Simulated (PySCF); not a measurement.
**Run report: ZrSCl2, single-point calculation**

ZrSCl2, computed with RKS-based B3LYP, Zr def2-SVP with ECP28, S def2-SVP, Cl def2-SVP; non-relativistic Hamiltonian with a scalar-relativistic core potential; density fitting (PySCF 2.14.0).

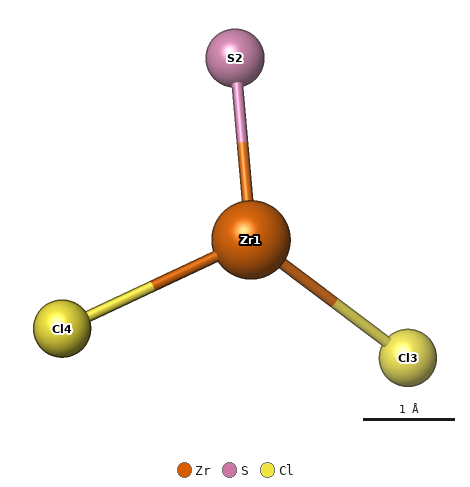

*The input geometry (ball-and-stick view, seen at a tilt; atoms are numbered from 1 in the order of the input). Sticks mark near contacts.*

Bond lengths as drawn: Cl–Zr 2.37 Å and S–Zr 2.21 Å.

Key numbers

| quantity | value |
| --- | --- |
| outcome | converged |
| SCF energy | −1365.480570 hartree |
| hardware | 2 threads of Intel Xeon (Sapphire Rapids), 64 GiB of memory available, shared host |
| wall time | 4 s (CPU time 7.8 s) |
| peak memory | 0.31 GiB |

Input
```python
from pyscf import gto, scf, dft
mol = gto.M(atom='''
Zr    -0.029054    -0.264025    -0.017993
S     -1.859368     0.218786    -1.151492
Cl    -0.199808     0.212951     2.296966
Cl     1.967304     0.212951    -1.202370''',
    basis={'Zr': 'def2-SVP', 'S': 'def2-SVP', 'Cl': 'def2-SVP'},
    ecp={'Zr': 'def2-SVP'},
    charge=0, spin=0)
mf = dft.RKS(mol, xc='B3LYP')
mf.grids.atom_grid = (50, 194)
aux = {'Zr': 'def2-universal-JKFIT', 'S': 'def2-universal-JKFIT', 'Cl': 'def2-universal-JKFIT'}
mf = mf.density_fit(auxbasis=aux)
mf.conv_tol = 1e-08
mf.diis_space = 10
mf.max_cycle = 60
mf.init_guess = 'minao'
mf.verbose = 4
mf.kernel()
```

The script is an equivalent of the set-up of the self-consistent field. The run itself was carried out by a driver, which started from the orbitals of the step before it where there was one and computed the further properties.

Launched with:
```bash
OMP_NUM_THREADS=2 python axn.py task.json out
```

Output
```
init E= -1359.48856397155
  HOMO = -0.497298690606877  LUMO = -0.441094891808716  gap/eV = 1.52938
cycle= 1 E= -1364.65038916618  delta_E= -5.16  |g|= 1.74  |ddm|= 4.41
  HOMO = -0.233030298395254  LUMO = 0.0160575843796096  gap/eV = 6.77803
cycle= 2 E= -1363.79629755999  delta_E= 0.854  |g|= 2.14  |ddm|= 4.39
  HOMO = -0.222850447603214  LUMO = -0.125641376499921  gap/eV = 2.64519
cycle= 3 E= -1365.45711437576  delta_E= -1.66  |g|= 0.272  |ddm|= 3.16
  HOMO = -0.296286256236024  LUMO = -0.156319131453976  gap/eV = 3.80870
cycle= 4 E= -1365.46588649098  delta_E= -0.00877  |g|= 0.204  |ddm|= 0.654
  HOMO = -0.258724052706148  LUMO = -0.1469699092412  gap/eV = 3.04099
cycle= 5 E= -1365.47758926196  delta_E= -0.0117  |g|= 0.0937  |ddm|= 0.369
  HOMO = -0.265966277687301  LUMO = -0.145673222094196  gap/eV = 3.27334
cycle= 6 E= -1365.48055506482  delta_E= -0.00297  |g|= 0.00663  |ddm|= 0.122
  HOMO = -0.266198106877496  LUMO = -0.145708654522721  gap/eV = 3.27868
cycle= 7 E= -1365.48056645417  delta_E= -1.14e-05  |g|= 0.00316  |ddm|= 0.00961
  HOMO = -0.266122132030116  LUMO = -0.145850402270639  gap/eV = 3.27276
cycle= 8 E= -1365.48056941948  delta_E= -2.97e-06  |g|= 0.00053  |ddm|= 0.00358
  HOMO = -0.266106965564402  LUMO = -0.14584639706446  gap/eV = 3.27246
cycle= 9 E= -1365.4805695144  delta_E= -9.49e-08  |g|= 0.000146  |ddm|= 0.000778
  HOMO = -0.266114993309014  LUMO = -0.145855520620536  gap/eV = 3.27243
cycle= 10 E= -1365.48056952429  delta_E= -9.89e-09  |g|= 2.17e-05  |ddm|= 0.000301
  HOMO = -0.266111758720405  LUMO = -0.145854695246292  gap/eV = 3.27236
```

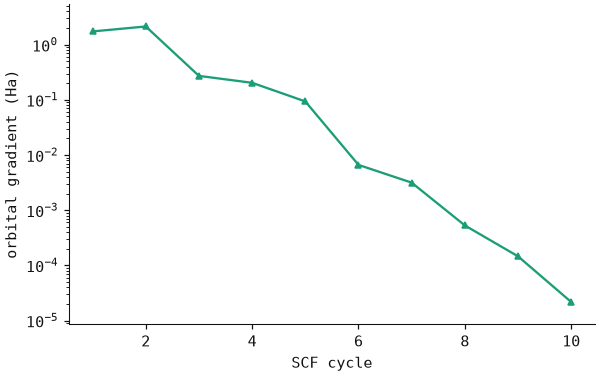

*Convergence of the self-consistent field: orbital gradient against the SCF cycle.*

The residual falls almost steadily, with no more than small rises.

```
Extra cycle  E= -1365.48056952447  delta_E= -1.74e-10  |g|= 2.73e-05  |ddm|= 8.55e-05
converged SCF energy = -1365.48056952447
```
